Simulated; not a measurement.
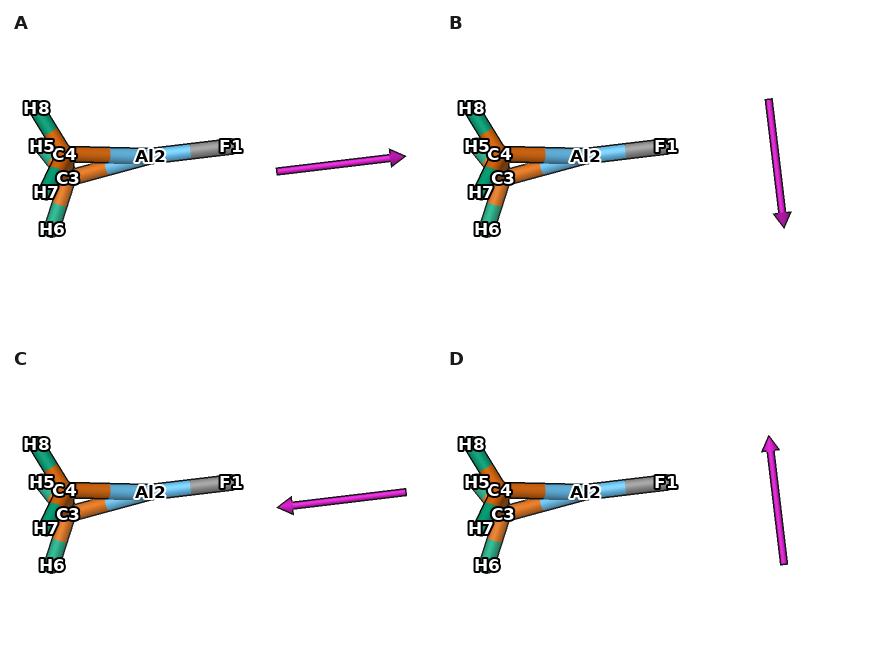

The same molecule four times, each with an arrow. Computed geometry: PBE0-D4/def2-TZVP optimisation. No frequency run is at hand to confirm it as a minimum. Method: RKS PBE0-D4/def2-TZVP.

> Which arrow points along the dipole moment, from the negative to the positive end?

C. The dipole moment is 0.60 D; it points from the side of F1 to the side of H5, H6, H7, H8 (the outermost atoms at the two ends).

The PBE0-D4/def2-TZVP run behind this (8 atoms in its input) took 21 s of wall time on 2 threads of Arm Neoverse V1. The host was shared with other jobs. The program was a development build.
